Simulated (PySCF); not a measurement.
Run report: HfF4, single-point calculation

System: HfF4.
Method: B3LYP/def2-TZVPP, RKS, dispersion D4, core potentials def2-svp (PySCF 2.14.0).

The geometry was optimised with PBE0-D4/def2-TZVP.

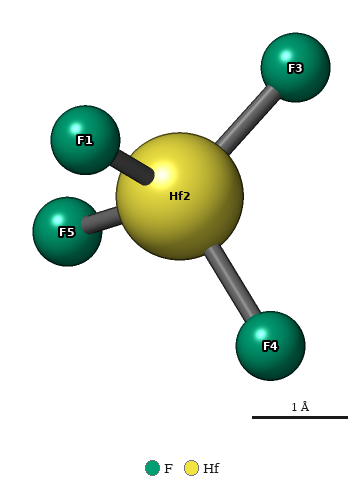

The structure (ball-and-stick view, seen at an oblique angle; atoms are numbered from 1 in the order of the input). Sticks mark near contacts. Bond lengths as drawn: F–Hf 1.90 Å.

### Input file (job.py)
```python
from pyscf import gto, dft

mol = gto.M(
    atom='''
F   -0.917377  -0.145514   1.632092
Hf   0.006872  -0.009467  -0.018901
F    1.632800  -0.980298   0.087420
F   -1.070574  -0.725423  -1.406597
F    0.382397   1.812702  -0.389253
''',
    basis='def2-tzvpp',
    ecp={'Hf': 'def2-svp'},
    verbose=3,
    max_memory=1860,
)

calc0 = dft.RKS(mol)
calc0.xc = 'b3lyp'
calc0.conv_tol = 1e-10
calc0.grids.level = 5
calc0.disp = 'd4'
calc0.kernel()
if not calc0.converged:
    calc0 = calc0.newton().run(calc0.mo_coeff, calc0.mo_occ)

e_final = calc0.e_tot
print('E(%s) = %.9f' % ('B3LYP', e_final))
```

Run on 1 thread of Intel Xeon @ 2.70GHz, 189 GiB of memory available, shared host.

Launch command:
```bash
OMP_NUM_THREADS=1 python job.py
```

### Log
```
converged SCF energy = -447.956899044259
E(B3LYP) = -447.956899044
```

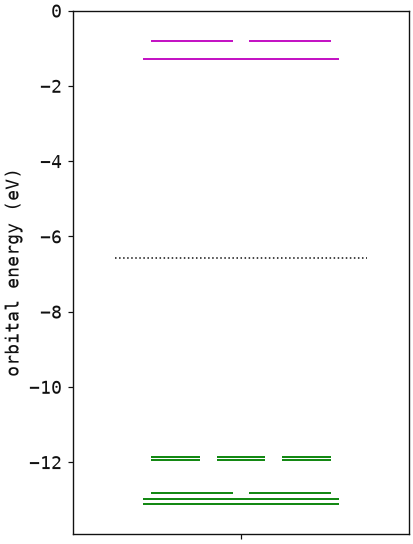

Orbital energies near the frontier; the dotted line parts filled from empty levels, and levels within 0.02 eV of each other stand side by side. Highest filled −11.87 eV, lowest empty −1.28 eV, 10.59 eV apart.

### Summary

| quantity | value |
| --- | --- |
| outcome | converged |
| total energy | −447.956899 hartree |
| dispersion energy | −0.004445 hartree |
| basis functions | 180 |
| HOMO | −11.87 eV |
| LUMO | −1.28 eV |
| dipole moment | 0.00 D |
| wall time | 42 s |
| peak memory | 1.6 GiB |
